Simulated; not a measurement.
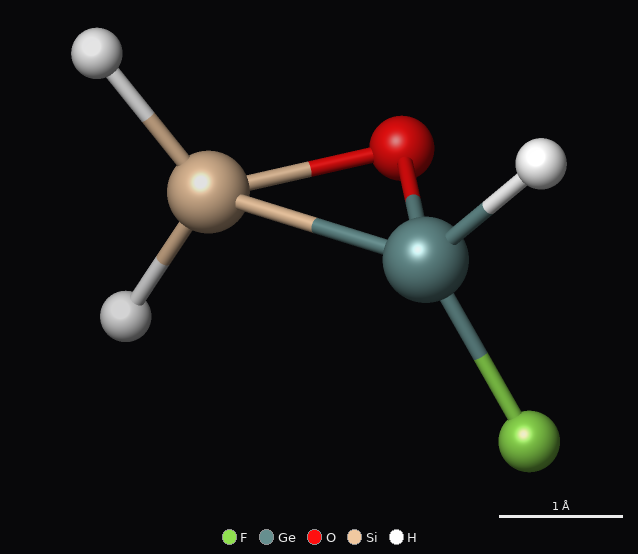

The structure as it stands in the input.

Input file:

```yaml
crystal:
  periodic: [false, false, false]
  atoms:
    - {symbol: F, position_ang: [-1.022720, -1.989825, 0.937641]}
    - {symbol: Ge, position_ang: [-0.147701, -1.090872, -0.264188]}
    - {symbol: O, position_ang: [-0.946541, 0.596624, -0.388060]}
    - {symbol: Si, position_ang: [0.527304, 1.008044, 0.232367]}
    - {symbol: H, position_ang: [-0.368544, -1.867005, -1.567546]}
    - {symbol: H, position_ang: [0.579019, 1.480271, 1.635944]}
    - {symbol: H, position_ang: [1.440381, 1.794764, -0.631859]}
basis:
  gaussian: {orbitals: "6-31G*"}
hamiltonian: {xc: {name: revPBE}}
md: {timestep: 1 fs, n_steps: 20, ensemble: nvt_langevin, temperature: 300, initial_velocities: maxwell_boltzmann, friction: 0.01, seed: 985}
```

It was started with:

```sh
dft run in.yaml --threads 2 --pin off --events-out ev --progress --plain --max-ram 4352MiB
```

What the program printed (its end):

```
mean field -69193.58598238 eV, -2542.8173837553 hartree, gradient 9.0e-5 eV, S^2 0.000000; 1 other end points of the search recorded, 0 dependent functions left out
the calculation of the forces begins
reference -69193.58603561 eV, -2542.8173857114 hartree; 33, 33 occupied and 57, 57 virtual orbitals, 960 factors
md step    20: t =    20.00 fs  T =   200.3 K  F+E_penalty+E_count = -69193.58598238 eV  E_kin = 0.181245 eV  (29 SCF iters)
Total energy: -69193.58603561 eV, -2542.8173857114 hartree
Atom 0 at    -0.942673    -2.013829     1.040080 Å, force     0.302896     0.030733    -0.461494 eV/Å
Atom 1 at    -0.127761    -1.117382    -0.277874 Å, force    -0.489093     0.509710     0.971665 eV/Å
Atom 2 at    -1.074052     0.581849    -0.300858 Å, force     1.534286     0.285092     0.107350 eV/Å
Atom 3 at     0.532665     1.060579     0.241935 Å, force    -0.944064    -0.304245    -0.589923 eV/Å
Atom 4 at    -0.442923    -1.870498    -1.599263 Å, force    -0.006180    -0.122201    -0.084694 eV/Å
Atom 5 at     0.565981     1.732626     1.610126 Å, force     0.120589    -0.295265    -0.344504 eV/Å
Atom 6 at     1.543157     1.705233    -0.730362 Å, force    -0.518433    -0.103824     0.401600 eV/Å
Dipole moment:     0.566328     0.162697    -0.196783 e Å
```

The calculation finished and met its thresholds.

Cost: the calculation behind this (7 atoms in its input) needed 33 s of wall time on 2 threads of Arm Neoverse V1. The host was shared, and the program was a development build.
